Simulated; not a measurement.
C₃H₆FNSi (SMILES CC1C=N[SiH]1F)

| atom | x (Å) | y (Å) | z (Å) |
| --- | --- | --- | --- |
| C | 0.9773 | -1.1034 | -0.5557 |
| C | 0.4488 | 0.0543 | 0.2697 |
| C | -0.7647 | -0.2120 | 1.1513 |
| N | -1.7066 | 0.6508 | 1.0103 |
| Si | -0.7911 | 1.3332 | -0.3352 |
| F | -0.4195 | 2.8784 | -0.2339 |
| H | 0.2015 | -1.5286 | -1.1975 |
| H | 1.3564 | -1.9085 | 0.0806 |
| H | 1.7977 | -0.7802 | -1.1993 |
| H | 1.2434 | 0.5051 | 0.8738 |
| H | -0.8447 | -1.0721 | 1.8297 |
| H | -1.4215 | 1.1278 | -1.6597 |

Geometry: PBE0-D4/def2-TZVP.

These are results of an electronic-structure code, RKS PBE0-D4/def2-TZVPP, not measurements.

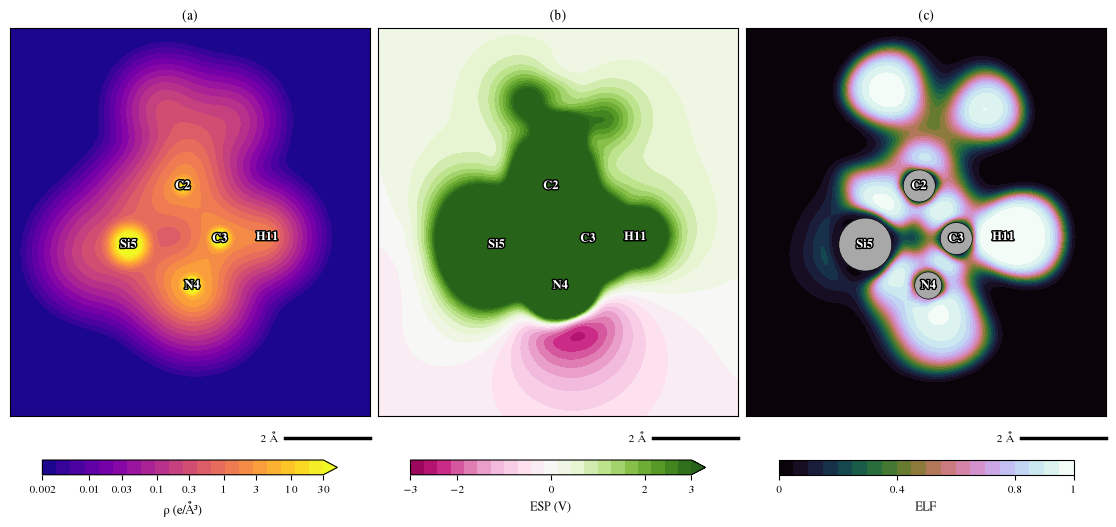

Figure 1. (a) total electron density; (b) molecular electrostatic potential; (c) ELF on the plane of atoms C3, N4 and Si5. Grey discs cover the atomic cores in the ELF map.

Q: What do the fields say about this system?

A:
- The section cuts through C, N, Si and H sites.
- C–N (1.29 Å): the density is about 2.8 e/Å³ at the midpoint; the ELF peaks at about 0.90 between the atoms; localised, covalent bonding.
- C–C (1.52 Å): the density is about 1.7 e/Å³ at the midpoint; the ELF peaks at about 0.95 between the atoms (a shared electron pair).
- Si–N (1.76 Å): ρ at the midpoint is about 1.1 e/Å³; the ELF peaks at about 0.90 between the atoms; a polar covalent bond.
- C–Si (1.88 Å): ρ is about 0.94 e/Å³ halfway; the ELF peaks at about 0.95 between the atoms; a shared electron pair.
- C–H (1.10 Å): ρ at the midpoint is about 2.1 e/Å³; the ELF climbs to about 1 towards the hydrogen, as it does in any bond to H: a covalent bond by its length.
- The ELF also peaks beside N4, away from the bonds: lone-pair regions.
- In this plane, outside the dense part of the molecule, the potential is most negative (−2.5 V) near N4.

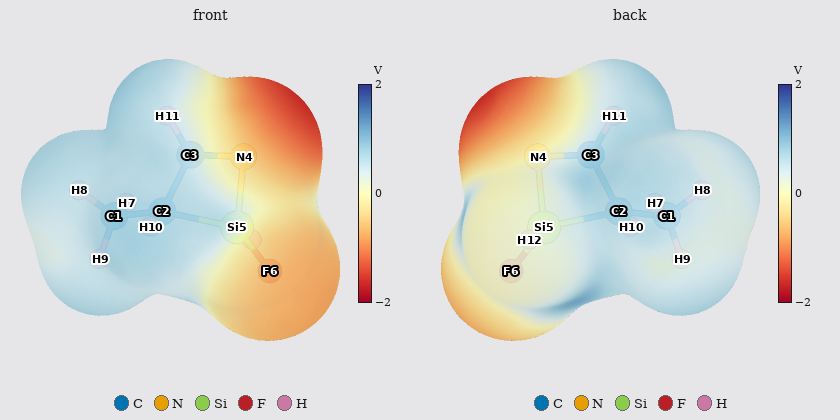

Figure 2. The molecular electrostatic potential painted on the density surface at 0.001 e/bohr³, seen from the front and from behind; the colour scale runs from red (negative) to blue (positive).

Q: Where is the surface potential most negative and most positive?

A: The most negative region (about −1.6 V) lies over N4, the most positive (about +1.1 V) over Si5. N4 is a likely acceptor of a hydrogen bond.

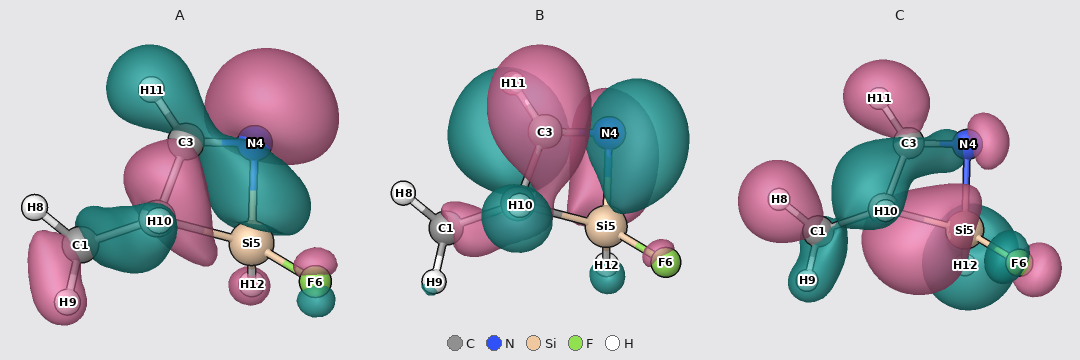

Figure 3. Three frontier orbitals at ±0.08 Å⁻³ᐟ² (teal and pink are the two phases), in no order.

Q: Order the three orbitals by energy and name them.

A: C is the HOMO−1 (−8.36 eV). Its weight (Hirshfeld) is mainly on C2 (about 30 %), Si5 (about 20 %), C3 (about 10 %), H12 (about 10 %) and C1 (about 5 %). A is the HOMO (−7.48 eV). Its weight (Hirshfeld) is mainly on N4 (about 60 %), C3 (about 10 %), C2 (about 10 %) and Si5 (about 10 %). B is the LUMO (−0.88 eV). By Hirshfeld shares it lies mainly on C3 (about 40 %), N4 (about 30 %) and Si5 (about 10 %); π-antibonding (π*) across C3–N4.

Q: What is the HOMO–LUMO gap?

A: 6.60 eV between the orbital energies.

The PBE0-D4/def2-TZVPP single point behind this (12 atoms in its input) took 3.8 s on 4 threads of Arm Neoverse V1. Launch command: `dft run in.yaml --threads 4 --pin off --events-out ev --progress --plain --max-ram 10444MiB`. The host was shared, so the time is rough. The program was a development build.
